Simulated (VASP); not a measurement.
Pt: geometry relaxation (part 1 of 2)

The run: geometry relaxation of Pt (Fm-3m, 1 atom in the cell). Method and program: Kohn-Sham DFT of a periodic cell, r2SCAN with rVV10, VASP PAW PBE potentials, recommended, no spin polarisation (VASP 6.6.1).

The structure was built on a prototype by a generator; it need not be a known phase. It belongs to a series of runs on one base structure; here: ladder = r2scan-rvv10.

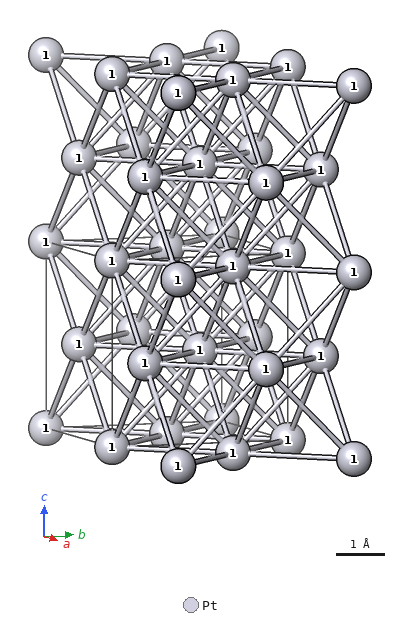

The structure as given in the input (ball-and-stick view of the cell 4 times as large as that of the calculation, set on its symmetry axes, repeated 2 × 1 × 2, seen slightly off an axis; atoms are numbered from 1 in the order of the input). Near neighbours in the crystal (not all of them lie inside the picture): Pt has 12 Pt at 2.77 Å.

**INCAR**
```
SYSTEM = Pt
ALGO     = Normal         ! electronic algorithm
BPARAM   = 11.95        
CPARAM   = 0.0093       
EDIFF    = 1E-6           ! SCF threshold, eV
EDIFFG   = -0.005         ! ionic threshold
ENCUT    = 600            ! plane-wave cutoff, eV
IBRION   = 2              ! ionic algorithm
ISIF     = 3              ! what is computed and relaxed
ISMEAR   = 1              ! smearing method
IVDW_NL  = 2            
LASPH    = .TRUE.         ! aspherical terms in the spheres
LCHARG   = .FALSE.        ! write CHGCAR
LMIXTAU  = .TRUE.       
LREAL    = .FALSE.        ! projectors in reciprocal space
LUSE_VDW = .TRUE.       
LWAVE    = .FALSE.        ! write WAVECAR
METAGGA  = R2SCAN         ! meta-GGA
NELM     = 120            ! most SCF steps
NSW      = 40             ! ionic steps
PREC     = Accurate       ! precision mode
SIGMA    = 0.1            ! smearing width, eV
```

**KPOINTS**
```
k-points
0
G
  18 18 18
  0 0 0
```

**POSCAR**
```
Pt
1.0
    0.0000000000      1.9600000000      1.9600000000
    1.9600000000      0.0000000000      1.9600000000
    1.9600000000      1.9600000000      0.0000000000
Pt
1
Direct
    0.0000000000      0.0000000000      0.0000000000
```

Hardware: 1 thread of Intel Xeon @ 2.90GHz (Ice Lake), 64 GiB of memory available, shared host.

Run as:
```bash
cat potpaw_PBE.64/Pt/POTCAR > POTCAR
mpirun -np 1 vasp_std > vasp.out
```

**OSZICAR**
```
N       E                     dE             d eps       ncg     rms          rms(c)
DAV:   1    -0.312327145987E+01   -0.31233E+01   -0.62173E+03  3550   0.121E+03
DAV:   2    -0.540703712512E+02   -0.50947E+02   -0.48883E+02  3679   0.208E+02
DAV:   3    -0.546179240335E+02   -0.54755E+00   -0.54241E+00  4225   0.221E+01
DAV:   4    -0.546198004199E+02   -0.18764E-02   -0.18763E-02  3976   0.138E+00
DAV:   5    -0.546198149209E+02   -0.14501E-04   -0.14500E-04  4075   0.108E-01    0.135E+01
DAV:   6    -0.508956073148E+02    0.37242E+01   -0.36559E+00  3597   0.165E+01    0.639E+00
DAV:   7    -0.512143503283E+02   -0.31874E+00   -0.58542E-01  3527   0.447E+00    0.454E+00
DAV:   8    -0.513091071541E+02   -0.94757E-01   -0.29773E-01  3605   0.365E+00    0.837E-01
DAV:   9    -0.513386806591E+02   -0.29574E-01   -0.35914E-02  3650   0.136E+00    0.187E-01
DAV:  10    -0.513414203683E+02   -0.27397E-02   -0.45237E-03  3661   0.506E-01    0.663E-02
DAV:  11    -0.513410971502E+02    0.32322E-03   -0.25922E-04  3645   0.151E-01    0.935E-02
DAV:  12    -0.513417736255E+02   -0.67648E-03   -0.39780E-04  3559   0.128E-01    0.518E-03
DAV:  13    -0.513417759007E+02   -0.22751E-05   -0.22778E-05  3593   0.389E-02    0.905E-03
DAV:  14    -0.513417759374E+02   -0.36704E-07   -0.13035E-06  2680   0.103E-02
   1 F= -.51341776E+02 E0= -.51341568E+02  d E =-.513418E+02
       N       E                     dE             d eps       ncg     rms          rms(c)
DAV:   1    -0.514904366661E+02   -0.14866E+00   -0.39039E+00  3580   0.211E+01    0.256E+00
DAV:   2    -0.513190950220E+02    0.17134E+00   -0.66164E-01  3567   0.632E+00    0.107E+00
DAV:   3    -0.513270531997E+02   -0.79582E-02   -0.15576E-02  3549   0.132E+00    0.877E-01
DAV:   4    -0.513189073704E+02    0.81458E-02   -0.81181E-02  3579   0.172E+00    0.493E-01
DAV:   5    -0.513294342657E+02   -0.10527E-01   -0.31347E-02  3525   0.118E+00    0.434E-02
DAV:   6    -0.513294828005E+02   -0.48535E-04   -0.24603E-04  3804   0.167E-01    0.132E-02
DAV:   7    -0.513295286007E+02   -0.45800E-04   -0.36992E-05  3566   0.742E-02    0.874E-03
DAV:   8    -0.513295314124E+02   -0.28116E-05   -0.24524E-06  3705   0.150E-02    0.319E-03
DAV:   9    -0.513295321949E+02   -0.78251E-06   -0.78489E-07  1776   0.909E-03
   2 F= -.51329532E+02 E0= -.51329324E+02  d E =0.122437E-01
       N       E                     dE             d eps       ncg     rms          rms(c)
DAV:   1    -0.514309244444E+02   -0.10139E+00   -0.21450E+00  3587   0.157E+01    0.208E+00
DAV:   2    -0.513390847468E+02    0.91840E-01   -0.32045E-01  3557   0.458E+00    0.597E-01
DAV:   3    -0.513416894137E+02   -0.26047E-02   -0.96538E-03  3554   0.107E+00    0.518E-01
DAV:   4    -0.513431480711E+02   -0.14587E-02   -0.72152E-03  3917   0.522E-01    0.259E-01
DAV:   5    -0.513433012598E+02   -0.15319E-03   -0.72375E-04  4098   0.266E-01    0.269E-02
DAV:   6    -0.513433393732E+02   -0.38113E-04   -0.20488E-04  3568   0.156E-01    0.118E-02
DAV:   7    -0.513433713630E+02   -0.31990E-04   -0.13880E-05  3547   0.455E-02    0.785E-03
DAV:   8    -0.513433726318E+02   -0.12688E-05   -0.57327E-06  3637   0.211E-02    0.598E-04
DAV:   9    -0.513433731913E+02   -0.55949E-06   -0.10880E-07  1764   0.451E-03
   3 F= -.51343373E+02 E0= -.51343166E+02  d E =-.159725E-02
```

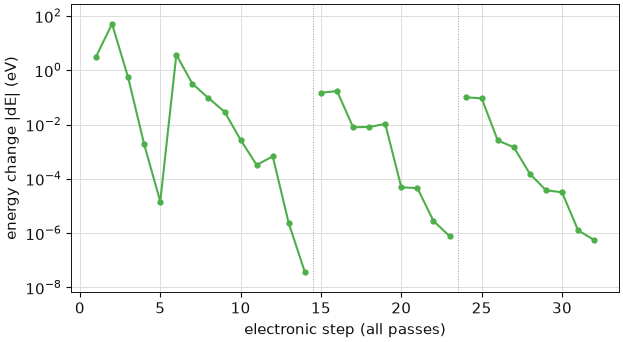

Convergence of the self-consistent field: energy change |dE| against the electronic step. Each stretch between dotted lines is the SCF of one geometry step of a relaxation. The 3 ionic steps take 9 to 14 electronic steps each. The density is held fixed in the first few steps, and dE rises again when its update begins.

**Parts of OUTCAR**
```
SYSTEM = Pt
   BPARAM = 11.95
   EDIFF = 1E-6
   EDIFFG = -0.005
   ENCUT = 600
   IBRION = 2
   ISIF = 3
   ISMEAR = 1
   IVDW_NL = 2
   LASPH = .TRUE.
   LREAL = .FALSE.
   METAGGA = R2SCAN
   NELM = 120
   NSW = 40
   PREC = Accurate

 ion  position               nearest neighbor table
   1  0.000  0.000  0.000-

  LATTYP: Found a face centered cubic cell.
 ALAT       =     3.9200000000

  Lattice vectors:

 A1 = (   0.0000000000,   1.9600000000,   1.9600000000)
 A2 = (   1.9600000000,   0.0000000000,   1.9600000000)
 A3 = (   1.9600000000,   1.9600000000,   0.0000000000)

Analysis of symmetry for initial positions (statically):
=====================================================================
 Subroutine PRICEL returns:
 Original cell was already a primitive cell.

 Routine SETGRP: Setting up the symmetry group for a
 face centered cubic supercell.

 Subroutine GETGRP returns: Found 48 space group operations
 (whereof 48 operations were pure point group operations)
 out of a pool of 48 trial point group operations.

The static configuration has the point symmetry O_h .

Analysis of symmetry for dynamics (positions and initial velocities):
=====================================================================
 Subroutine PRICEL returns:
 Original cell was already a primitive cell.

 Routine SETGRP: Setting up the symmetry group for a
 face centered cubic supercell.

 Subroutine GETGRP returns: Found 48 space group operations
 (whereof 48 operations were pure point group operations)
 out of a pool of 48 trial point group operations.

The dynamic configuration has the point symmetry O_h .

 Subroutine INISYM returns: Found 48 space group operations
 (whereof 48 operations are pure point group operations),
 and found     1 'primitive' translations

----------------------------------------------------------------------------------------

                                     Primitive cell

  volume of cell :      15.0591

  direct lattice vectors                    reciprocal lattice vectors
     0.000000000  1.960000000  1.960000000    -0.255102041  0.255102041  0.255102041
     1.960000000  0.000000000  1.960000000     0.255102041 -0.255102041  0.255102041
     1.960000000  1.960000000  0.000000000     0.255102041  0.255102041 -0.255102041

  length of vectors
     2.771858582  2.771858582  2.771858582     0.441849696  0.441849696  0.441849696

  position of ions in fractional coordinates (direct lattice)
     0.000000000  0.000000000  0.000000000

  ion indices of the primitive-cell ions
   primitive index   ion index
                 1           1

----------------------------------------------------------------------------------------

 KPOINTS: k-points

Automatic generation of k-mesh.
 Grid dimensions read from file:
 generate k-points for:   18   18   18

 Generating k-lattice:

  Cartesian coordinates                     Fractional coordinates (reciprocal lattice)
    -0.014172336  0.014172336  0.014172336     0.055555556  0.000000000  0.000000000
     0.014172336 -0.014172336  0.014172336     0.000000000  0.055555556  0.000000000
     0.014172336  0.014172336 -0.014172336     0.000000000  0.000000000  0.055555556

  Length of vectors
     0.024547205  0.024547205  0.024547205

  Shift w.r.t. Gamma in fractional coordinates (k-lattice)
     0.000000000  0.000000000  0.000000000

 Subroutine IBZKPT returns following result:
 ===========================================

 Found    195 irreducible k-points:

 Following reciprocal coordinates:
            Coordinates               Weight
  0.000000  0.000000  0.000000      1.000000
  0.055556  0.000000  0.000000      8.000000
  0.111111  0.000000  0.000000      8.000000
  0.166667  0.000000  0.000000      8.000000
  0.222222  0.000000  0.000000      8.000000
  0.277778  0.000000  0.000000      8.000000
  0.333333  0.000000  0.000000      8.000000
  0.388889  0.000000  0.000000      8.000000
  0.444444  0.000000  0.000000      8.000000
  0.500000  0.000000  0.000000      4.000000
  0.055556  0.055556  0.000000      6.000000
  0.111111  0.055556  0.000000     24.000000
  0.166667  0.055556  0.000000     24.000000
  0.222222  0.055556  0.000000     24.000000
  0.277778  0.055556  0.000000     24.000000
  0.333333  0.055556  0.000000     24.000000
  0.388889  0.055556  0.000000     24.000000
  0.444444  0.055556  0.000000     24.000000
  0.500000  0.055556  0.000000     24.000000
 -0.444444  0.055556  0.000000     24.000000
 -0.388889  0.055556  0.000000     24.000000
 -0.333333  0.055556  0.000000     24.000000
 -0.277778  0.055556  0.000000     24.000000
 -0.222222  0.055556  0.000000     24.000000
 [... further k-points ...]
   k-points           NKPTS =    195   k-points in BZ     NKDIM =    195   number of bands    NBANDS=      9
   number of dos      NEDOS =    301   number of ions     NIONS =      1
   total plane-waves  NPLWV =  13824
   dimension x,y,z NGX =    24 NGY =   24 NGZ =   24
   dimension x,y,z NGXF=    48 NGYF=   48 NGZF=   48
   ions per type =               1
   NGX,Y,Z   is equivalent  to a cutoff of  14.39, 14.39, 14.39 a.u.
   NGXF,Y,Z  is equivalent  to a cutoff of  28.79, 28.79, 28.79 a.u.
 SYSTEM =  Pt
   PREC   = accura    normal or accurate (medium, high low for compatibility)
   ISTART =      0    job   : 0-new  1-cont  2-samecut
   ICHARG =      2    charge: 1-file 2-atom 10-const
   ISPIN  =      1    spin polarized calculation?
   LNONCOLLINEAR =      F non collinear calculations
   LSORBIT =      F    spin-orbit coupling
   LASPH  =      T    aspherical Exc in radial PAW
   ENCUT  =  600.0 eV  44.10 Ry    6.64 a.u.   5.54  5.54  5.54*2*pi/ulx,y,z
   NELM   =    120;   NELMIN=  2; NELMDL= -5     # of ELM steps
   EDIFF  = 0.1E-05   stopping-criterion for ELM
   LREAL  =      F    real-space projection
   EDIFFG = -.5E-02   stopping-criterion for IOM
   NSW    =     40    number of steps for IOM
   IBRION =      2    ionic relax: 0-MD 1-quasi-New 2-CG
   NFREE  =      1    steps in history (QN), initial steepest desc. (CG)
   ISIF   =      3    stress and relaxation
   ISYM   =      2    0-nonsym 1-usesym 2-fastsym
   POTIM  = 0.5000    time-step for ionic-motion
   TEBEG  =    0.0;   TEEND  =   0.0 temperature during run
   PSTRESS=    0.0 pullay stress
   NELECT =      10.0000    total number of electrons
   NUPDOWN=      -1.0000    fix difference up-down
   EMIN   =  10.00;   EMAX   =-10.00  energy-range for DOS
   EFERMI =   0.00;   METHOD = LEGACY
   ISMEAR =     1;   SIGMA  =   0.10  broadening in eV -4-tet -1-fermi 0-gaus
   EFERMI_NEDOS =   21; number of points for ismear=-14 and -15
   IALGO  =     38    algorithm
   IMIX   =      4    mixing-type and parameters
     AMIX     =   0.40;   BMIX     =  1.00
     AMIX_MAG =   1.60;   BMIX_MAG =  1.00
  volume/ion in A,a.u.               =      15.06       101.62
  Fermi-wavevector in a.u.,A,eV,Ry     =   1.428265  2.699029 27.755077  2.039941
  Thomas-Fermi vector in A             =   2.548345
   LORBIT       =      0    0 simple, 1 ext, 2 COOP (PROOUT), +10 PAW based schemes
   METAGGA = R2SCAN    functional components
   LHFCALC =     F    Hartree Fock is set to
```

Time and hardware: the VASP run behind this took 3.2 min of wall time on one MPI rank of Intel Xeon Platinum 8375C (Ice Lake). The machine was shared, so the time is rough.
